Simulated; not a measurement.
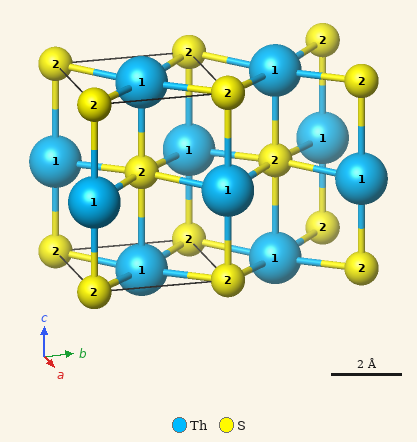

Figure 1. The structure (ball-and-stick view of the cell 2 times as large as that of the calculation, set on its symmetry axes, repeated 1 × 2 × 1, seen at an oblique angle; atoms are numbered from 1 in the order of the input).

Single-point calculation of ThS

- system: ThS (I4mm, 2 atoms in the cell)
- method: DFT PBEsol, scalar-relativistic, plane waves, PAW, no spin polarisation

It belongs to a series of runs on one base structure; here: atom 1 (Th) moved 0.12 A along z. Figures and captions count atoms from 1; the log counts them from 0 in places.

Input:
```yaml
crystal:
  lattice:
    - [0.0, 2.8256976211, 2.8256976211]
    - [2.8256976211, 0.0, 2.8256976211]
    - [2.8256976211, 2.8256976211, 0.0]
  atoms:
    - { symbol: Th, position: [0.5212336945, 0.5212336945, 0.4787663055] }
    - { symbol: S, position: [0.0, 0.0, 0.0] }
basis:
  ecutwfc: 420
  ecutrho_ratio: 4
kpoints:
  mp_grid: { grid: [10, 10, 10] }
hamiltonian:
  xc: pbesol
scf:
  occupations: { method: gaussian, width: 0.05 }
output:
  forces: true
  stress: true
  eigenvalues: true
  write_density: true
  write_potential: true
  elf: true
  volumetric_format: npy
```

Run on 4 threads of an Arm (aarch64) CPU, shared host.

Command:
```bash
dft run input.yaml --threads 4 --pin off --max-ram 4096MiB --backend cpu --events-out ev --progress --plain --runs-dir out
```

What the program printed:
```
Engine: dft, aarch64-unknown-linux-gnu
Pseudopotentials: kind: paw
Pseudopotential: Th, paw, valence charge 12, recommended cutoff 420 eV (normal), Th.paw
Pseudopotential: S, paw, valence charge 6, recommended cutoff 420 eV (normal), S.paw
Functional definition: PBEsol
  exchange = pbesol_x
  correlation = pbesol_c
Crystal: 2 atoms, lattice volume = 45.124 Å³
Basis set: ecut = 420 eV, 893 PW (Γ), exchange–correlation on 54×54×54 points (8 copies of the dense FFT grid, shifted against one another)
Bands: 13, of which v1, the nominal top of the filled ones, is band 9 counted from 1 (8 counted from 0)
Symmetry: 8 space group operations
Space group: I4mm (ITA 107), of the structure as read, at distance tolerance 3.6e-5 Å
k-points: 102 of 1000 (time reversal used)
Non-local potential: Th, projectors of the file, l = 0: 3, l = 1: 2, l = 2: 2, l = 3: 3
Non-local potential: S, projectors of the file, l = 0: 2, l = 1: 2, l = 2: 2
PAW form: soft (Blöchl's): semilocal exchange-correlation on the pseudo side does not see the compensation charge
PAW frozen core: Th, regenerated for the run's functional, and the local potential with it (the file was generated under x = pbe(κ = 0.804, μ = 0.2195149727645171), c = pbe(β = 0.06672455060314922))
PAW frozen core: S, regenerated for the run's functional, and the local potential with it (the file was generated under x = pbe(κ = 0.804, μ = 0.2195149727645171), c = pbe(β = 0.06672455060314922))
PAW one-centre angular grid: Th, 590 points (default); XC on 64 Gauss nodes
PAW one-centre angular grid: S, 110 points (default); XC on 64 Gauss nodes
Initial density: superposition of atomic densities (neutral atoms: chi_scale 0, normalization atom), corrected by the library's trained network
Initial wavefunctions: pseudopotential atomic-orbital guess
Functional: x = pbesol(κ = 0.804, μ = 0.12345679012345678), c = pbesol(β = 0.046)
SCF iter   1: F=—  HF=-13944.876768 eV  |F-HF|=—  |Δ(HF+E_count)|=         —  Δρ=3.68e-3  dr2=5.62e-3  ethr=1.77e-3  ⟨swp⟩=4.8  Hψ=6832  notcnv=0
preconditioner: auto → Kerker (q_TF=auto, 2.341 Å⁻¹)  [metal: Δε(μ)=0.018 eV  Ē_g=11.894 eV  σ=0.050 eV  W_gap=0.20  n_scr=14 (ndim 8)  ℏωp=22.1 eV  f_vac=0.000  D(μ)=1.15/eV (n_scr^D=8)]
SCF iter   2: F=—  HF=-13944.875238 eV  |F-HF|=—  |Δ(HF+E_count)|=   1.53e-3  Δρ=1.96e-3  dr2=1.33e-3  ethr=3.12e-5  ⟨swp⟩=2.2  Hψ=3007  notcnv=0
SCF iter   3: F=—  HF=-13944.875215 eV  |F-HF|=—  |Δ(HF+E_count)|=   2.34e-5  Δρ=3.29e-4  dr2=3.70e-5  ethr=7.39e-6  ⟨swp⟩=2.4  Hψ=2047  notcnv=0
SCF iter   4: F=—  HF=-13944.875200 eV  |F-HF|=—  |Δ(HF+E_count)|=   1.44e-5  Δρ=1.13e-4  dr2=3.71e-6  ethr=2.06e-7  ⟨swp⟩=2.3  Hψ=1916  notcnv=0
SCF iter   5: F=—  HF=-13944.875201 eV  |F-HF|=—  |Δ(HF+E_count)|=   3.42e-7  Δρ=1.57e-5  dr2=1.00e-7  ethr=2.06e-8  ⟨swp⟩=2.6  Hψ=2131  notcnv=0
SCF iter   6: F=-13944.875201 eV  HF=-13944.875201 eV  |F-HF|=7.19e-10  |Δ(HF+E_count)|=   8.28e-9  Δρ=3.14e-6  dr2=4.18e-9  ethr=5.56e-10  ⟨swp⟩=9.0  Hψ=9216  notcnv=0
SCF 1 converged in 6 iterations: F = -13944.875201 eV  dr2 = 4.18e-9
  greatest PAW one-centre occupation: 0.978 electrons in one spin orbital (limit 2), on the Th atom at site 0 (counted from 0), in its partial waves of l = 0
SCF converged after 6 iterations
Free energy (F): -13944.875201 eV
Harris-Foulkes:  -13944.875201 eV  (|F-HF|=7.19e-10)
Internal energy: -13944.873751 eV  (E = F + TS)
E sigma→0 (E₀):  -13944.874476 eV
Entropy (-TS):   -0.001450 eV (-0.725 meV/atom)
Fermi energy:    15.301292 eV
--- Per-component energies (eV) ---
  E_band       = 26.548012
  E_kinetic    = 338.431846
  E_local      = -378.157586  (includes V_loc(G=0)·N_el)
  E_nonlocal   = 189.509396
  E_hartree    = 99.573382
  E_xc         = -484.776902
  E_vxc        = -268.844457  (∫ρ·V_xc dr)
  E_paw        = -12459.041018  (= ΣΔE_a)
  E_vpaw       = -53.538739  (= ΣTr[D̂ρ^β])
  E_aug_tail   = 0.000001  (compensation charges beyond the density's cutoff)
  E_ewald      = -1250.612147
  E_core_change = 0.199278  (= ΣΔE_core)
  E_smearing   = -0.001450  (= −TS)
  E_closure    = -0.000000  (closes the sum)
  Σ components = -13944.875201   (vs F -13944.875201, Δ=0.00e0)
--- Forces (eV/Å), atoms counted from 1 ---
  atom   1  Th     0.00000000     0.00000000    -1.11535543
  atom   2  S     -0.00000000     0.00000000     1.11535730
  max |Σ_I F_I| component: 1.87e-6 eV/Å
--- Stress (GPa, compression-positive) ---
        0.103587       0.000000       0.000000
        0.000000       0.103587       0.000000
        0.000000      -0.000000       2.196702
  P = ⅓ Tr σ = 0.8013 GPa (8.013 kbar)
--- Band table (eV; the first three rows and the last of 102) ---
  k-point 0: bands = ["-24.5401", "-2.2773", "-2.2263", "-2.2263", "0.3758", "11.0768", "11.0768", "11.0937", "14.6919", "14.7252", "14.7252", "15.9429", "15.9829"]
  k-point 1: bands = ["-24.5335", "-2.5354", "-2.2578", "-2.2355", "0.6996", "10.6537", "10.8659", "10.9210", "14.5359", "14.8367", "14.8524", "16.2305", "16.2347"]
  k-point 2: bands = ["-24.5159", "-3.0883", "-2.2824", "-2.2593", "1.3729", "9.8367", "10.4032", "10.4491", "14.4629", "15.2235", "15.2295", "16.7522", "16.7700"]
  k-point 101: bands = ["-24.4475", "-3.4138", "-2.6801", "-2.6801", "0.6255", "11.4291", "11.4291", "11.5987", "12.2505", "16.8036", "16.8863", "17.2510", "17.2510"]
```

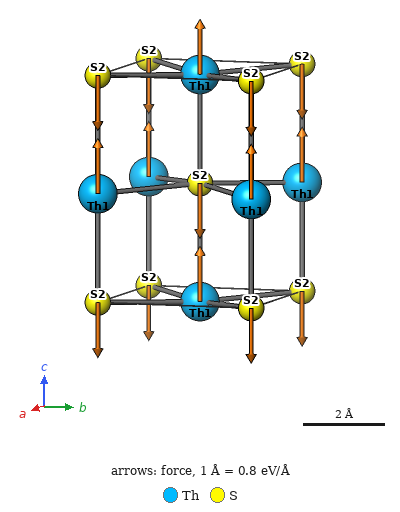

Figure 2. Forces on the atoms as orange arrows (ball-and-stick view of the cell 2 times as large as that of the calculation, set on its symmetry axes, seen slightly off an axis; atoms are numbered from 1 in the order of the input). The largest act on S2 (1.12 eV/Å); Th1 (1.12 eV/Å). The geometry is not a stationary point of this energy.

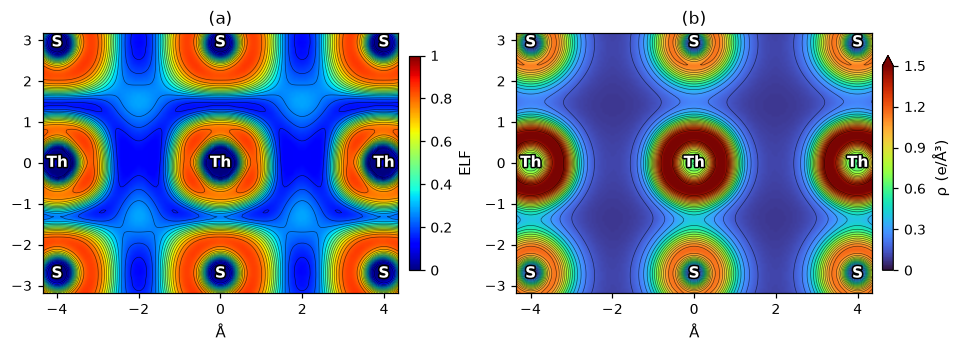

Figure 3. (a) ELF; (b) valence charge density (pseudo) on the (100) plane of the conventional cell. The section cuts through Th and S sites. Th–S (2.71 Å): ρ at the midpoint is about 0.41 e/Å³; the ELF peaks at about 0.85 in the valence shell of S, 0.8 Å from its nucleus, and drops to about 0.25 between the two atoms (no shared pair; the contact is polar). Th–S (2.95 Å): ρ is about 0.25 e/Å³ halfway; the ELF peaks at about 0.80 in the valence shell of S, 0.8 Å from its nucleus, and drops to about 0.15 between the two atoms; a polar contact without a shared pair, in a metal. Away from the nuclei the density in this plane falls to 0.08 e/Å³ at its lowest. The strong features right at Th lie inside the PAW spheres (semicore, d or f shells) and say nothing about bonding. The fields are those of the smooth PAW valence density.

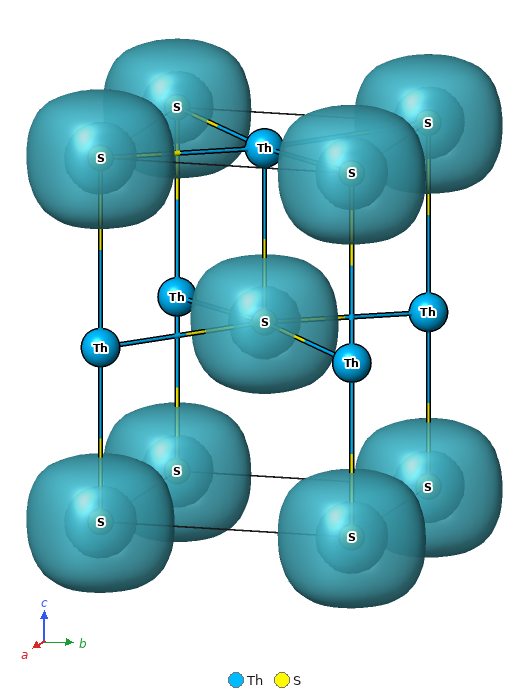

Figure 4. Isosurface of the electron localisation function at 0.7 (cyan), seen slightly off an axis. Only the valence region is drawn (cores and ρ < 0.01 e/Å³ removed). Sticks mark near contacts. The outline is the cell set on symmetry axes. Along the contacts the grid gives the following. Th–S (2.71 Å): the ELF peaks at about 0.85 in the valence shell of S, 0.8 Å from its nucleus, and drops to about 0.25 between the two atoms; a polar contact without a shared pair, in a metal. Th–S (2.83 Å): the ELF peaks at about 0.85 in the valence shell of S, 0.8 Å from its nucleus, and drops to about 0.20 between the two atoms; no shared pair; the contact is polar.

Results in brief:

- outcome: converged
- space group (tolerance 0.01 Å): I4mm (107)
- electrons treated: 18
- free energy: −13944.8752 eV
- Fermi energy: 15.301 eV
- gap on the k-point mesh: none (metallic)
- pressure: 0.80 GPa
- largest force (length of the vector): 1.115 eV/Å
- wall time: 4.1 s (CPU time 14 s)
- peak memory: 0.41 GiB

Notes:

Spin–orbit coupling is left out, which matters for Th.
